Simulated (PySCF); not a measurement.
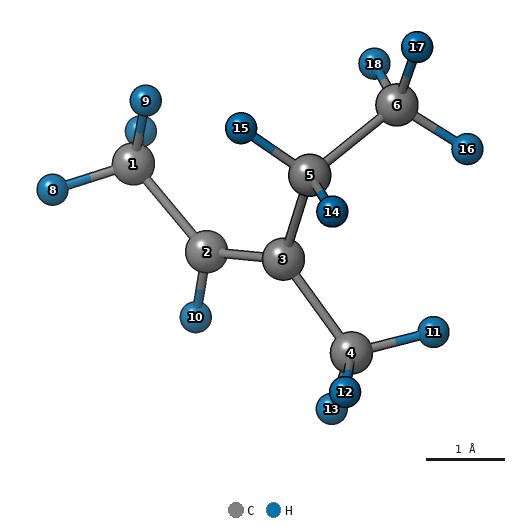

The input geometry (ball-and-stick view, seen at a tilt; atoms are numbered from 1 in the order of the input). Bond lengths as drawn: C–C 1.34 to 1.53 Å and C–H 1.10 Å.

# Run report: C6H12, excited-state calculation

The run: excited-state calculation of C6H12. Method and program: TDDFT wB97X-D/def2-SVPD, vertical, IEF-PCM methanol (non-equilibrium linear response), core orbitals frozen in the response (PySCF 2.14.0).

The geometry comes from this level: PBE0-D3(BJ)/def2-SVP. It belongs to a series of runs on one base structure; here: solvent methanol.

**Input**
```
{"job": {"kind": "uv", "xc": "wB97X-D", "basis": "def2-SVPD", "solvent": "methanol", "nstates": 6, "ntriplets": 0}, "charge": 0, "multiplicity": 1}
C     -1.778919    -0.758377    -0.919282
C     -1.149498     0.502582    -0.425392
C      0.139200     0.708501    -0.108036
C      0.607365     2.042337     0.396356
C      1.201221    -0.359318    -0.192124
C      1.454181    -1.055662     1.143771
H     -2.558370    -1.107390    -0.220571
H     -2.282831    -0.598612    -1.887676
H     -1.057774    -1.577717    -1.045525
H     -1.834881     1.351560    -0.305304
H      1.096129     1.948989     1.381369
H      1.359009     2.479204    -0.283684
H     -0.221345     2.757489     0.497677
H      2.140096     0.101568    -0.545241
H      0.931052    -1.111838    -0.948618
H      1.733394    -0.336265     1.929392
H      2.268656    -1.792246     1.064484
H      0.550549    -1.582310     1.487157
```

The first line tells a small driver script what to run in PySCF; the rest is the geometry in Å.

Launched with:
```bash
OMP_NUM_THREADS=1 python <driver script> task.json out
```

**What the program printed**
```
coarse grid: 13960 points
cycle   1  E = -235.5573345828  dE =  5.256e-01  |g| = 2.515e-01  |ddm| = 7.101e+00
cycle   2  E = -235.5722155008  dE = -1.488e-02  |g| = 1.408e-01  |ddm| = 1.040e+00
cycle   3  E = -235.5773905207  dE = -5.175e-03  |g| = 2.466e-02  |ddm| = 3.803e-01
cycle   4  E = -235.5775977679  dE = -2.072e-04  |g| = 4.654e-03  |ddm| = 1.050e-01
cycle   5  E = -235.5776038767  dE = -6.109e-06  |g| = 2.198e-03  |ddm| = 2.201e-02
final grid: 131712 points
cycle   6  E = -235.6174347103  dE = -9.963e-05  |g| = 3.915e-03  |ddm| = 2.581e-01
cycle   7  E = -235.6174370649  dE = -2.355e-06  |g| = 3.151e-03  |ddm| = 3.071e-02
cycle   8  E = -235.6174393646  dE = -2.300e-06  |g| = 5.454e-04  |ddm| = 6.773e-03
cycle   9  E = -235.6174394464  dE = -8.180e-08  |g| = 2.764e-04  |ddm| = 3.658e-03
cycle  10  E = -235.6174394674  dE = -2.103e-08  |g| = 3.575e-05  |ddm| = 8.046e-04
cycle  11  E = -235.6174394684  dE = -9.261e-10  |g| = 1.249e-05  |ddm| = 3.222e-04
```

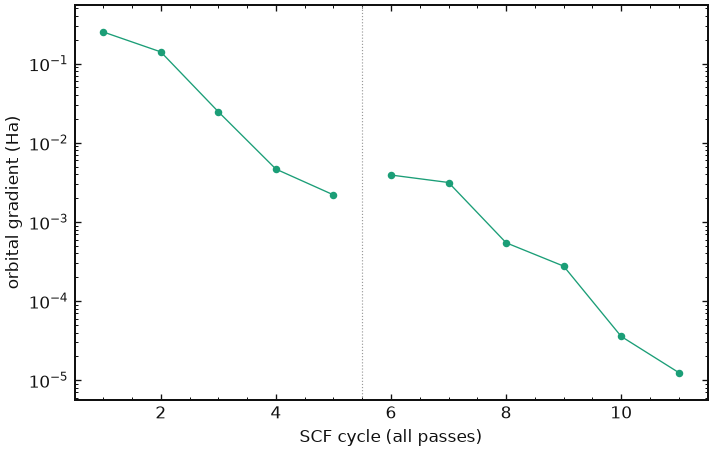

Convergence of the self-consistent field: orbital gradient against the SCF cycle. The dotted line marks the change from a coarse to the final integration grid. The first 5 cycles use a coarse grid, the final grid takes over at cycle 6, and the field converges after 11 cycles in all.

```
converged SCF energy = -235.6174394684

Static polarisability (au): isotropic 103.372, principal 87.222 98.306 124.588

Singlet excitations
state   eV       nm        f      main configurations
  1   6.7306    184.2   0.08355   H->L 0.72, H->L+1 0.15
  2   6.9381    178.7   0.49262   H->L+1 0.77, H->L 0.18
  3   7.6612    161.8   0.01325   H->L+2 0.92
  4   7.8793    157.4   0.01509   H->L+3 0.38, H->L+4 0.35
  5   8.0314    154.4   0.00670   H->L+4 0.46, H->L+3 0.41
  6   8.0812    153.4   0.00556   H-1->L 0.47, H-1->L+1 0.39
```

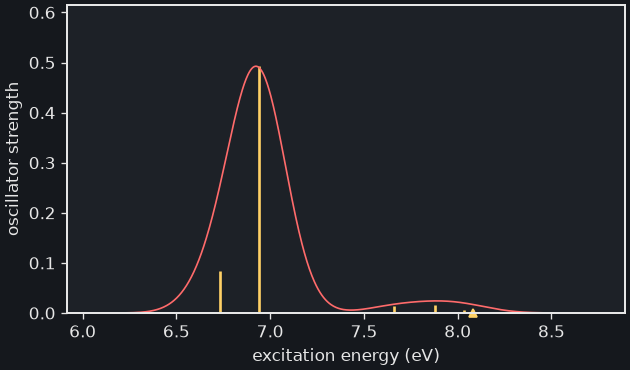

Computed excitations as sticks (degenerate states added up, dark ones marked on the axis), with a Gaussian envelope of 0.35 eV full width at half maximum, scaled to the tallest. Of the 6 states the lowest lies at 6.73 eV (f = 0.084); the strongest line is at 6.94 eV, or 179 nm (f = 0.493).

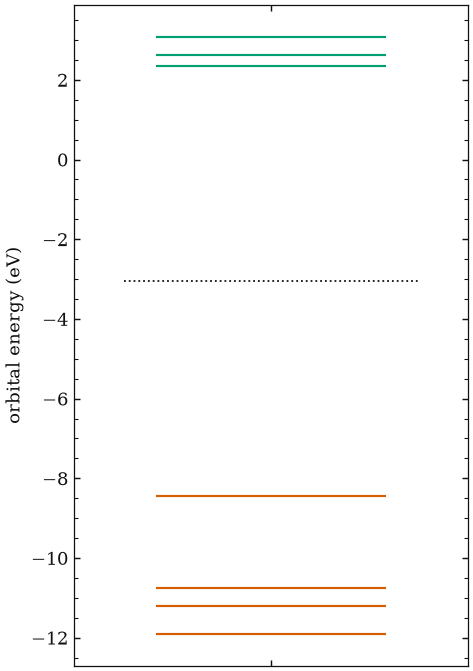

Orbital energies near the frontier; the dotted line parts filled from empty levels, and levels within 0.02 eV of each other stand side by side. Highest filled −8.43 eV, lowest empty 2.35 eV, 10.78 eV apart.

**Summary**

- outcome: converged
- total energy: −235.617439 hartree
- HOMO: −8.43 eV
- LUMO: 2.35 eV
- dipole moment: 0.37 D
- mean polarisability: 103.37 a.u.
- lowest excitation: 6.73 eV
- hardware: 1 CPU thread, shared host
- wall time: 41 s
- peak memory: 1.1 GiB

Hardware: one thread of Intel Xeon Platinum 8488C. The machine was shared with other jobs.
